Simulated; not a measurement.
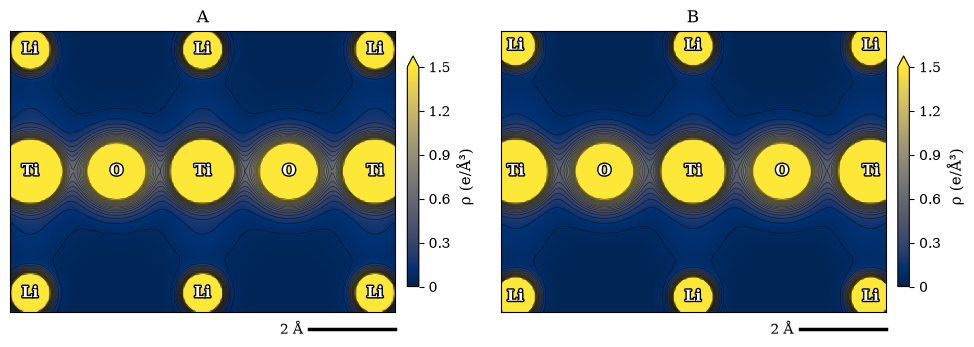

Li3TiO3. The valence electron density of two cells that differ in size, on the (110) plane of each (indices in the axes of the calculation cell), at one length scale and on one colour scale: B has 10.1 Å³ an atom and A 9.2.

All numbers below come from DFT PBE, scalar-relativistic, plane waves, PAW.

The density is the valence pseudo-density of a PAW calculation; it isn't the true density close to the nuclei.

The larger cell:

```xyz
7
Lattice="4.1317 0.0000 0.0000 0.0000 4.1317 0.0000 0.0000 0.0000 4.1317" Properties=species:S:1:pos:R:3 pbc="T T T"
Li    0.0000    2.0658    2.0658
Li    2.0658    0.0000    2.0658
Li    2.0658    2.0658    0.0000
Ti    0.0000    0.0000    0.0000
O     2.0658    0.0000    0.0000
O     0.0000    2.0658    0.0000
O     0.0000    0.0000    2.0658
```

The smaller cell: a = 4.011 Å, b = 4.011 Å, c = 4.011 Å, α = 90.00°, β = 90.00°, γ = 90.00°.

Question: What changes from the larger cell to the smaller?

Answer: From the larger cell to the smaller, the shortest Ti–O contact goes from 2.07 to 2.01 Å, and the density at its midpoint from 0.52 to 0.6 e/Å³; the pressure goes from −7 to 4.3 GPa.

Timing: of two timed runs behind this (PBE single point; inputs of 7 atoms), the shorter took 9.3 s of wall time and the longer 9.7 s, on one thread of Intel Xeon at 2.5 GHz (Skylake/Cascade Lake). Launch command: `dft run input.yaml --threads 1 --pin off --max-ram 2560MiB --backend cpu --events-out ev --progress --plain --runs-dir out`. The hosts were shared, and the program was a development build.
